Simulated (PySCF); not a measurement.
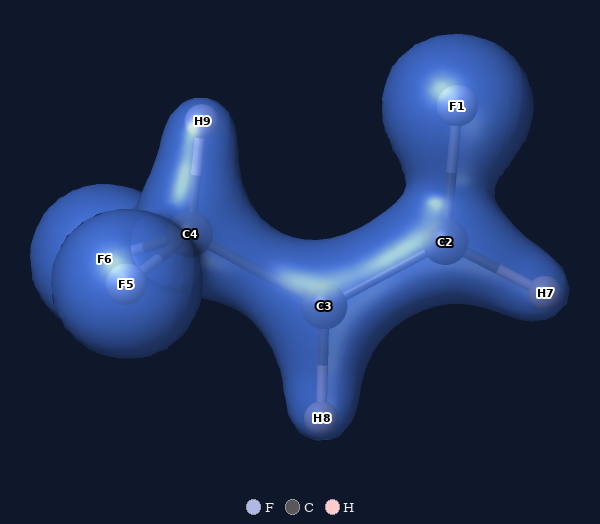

Figure. C3H3F3. Isosurface of the electron density at 1 e/Å³ (blue), seen across its widest extent.

Geometry: PBE0-D3(BJ)/def2-SVP.

Level of theory: PBE0/pcSseg-1, SCF density, gas phase, non-relativistic in PySCF 2.14.0.

```xyz
9

F     1.2074    1.5464   -0.6544
C     1.3483    0.3856   -0.0262
C     0.3201   -0.4093    0.2508
C    -1.0900   -0.0906   -0.1026
F    -1.8523   -0.0662    1.0169
F    -1.5959   -1.0558   -0.9068
H     2.3891    0.1676    0.2300
H     0.5045   -1.3529    0.7690
H    -1.1901    0.8794   -0.6161
```

**Which contacts does the surface bridge?**

At this value the surface is in one piece. It bridges the sampled C–F (1.33 Å), C–C (1.33 Å), C–H (1.09 Å) and C–C (1.49 Å) contacts, where the density stays above the isovalue. On the grid the lowest density along these lines, outside the cores, is 1.8 e/Å³ (C–F, 1.33 Å), 2.3 e/Å³ (C–C, 1.33 Å), 1.9 e/Å³ (C–H, 1.09 Å) and 1.8 e/Å³ (C–C, 1.49 Å).

Run time: the PBE0/pcSseg-1 NMR shielding run behind this (9 atoms in its input) took 18 s (wall time) on one thread of Arm Neoverse N1, with a peak memory of 0.54 GiB. The host was shared, so the time is rough.
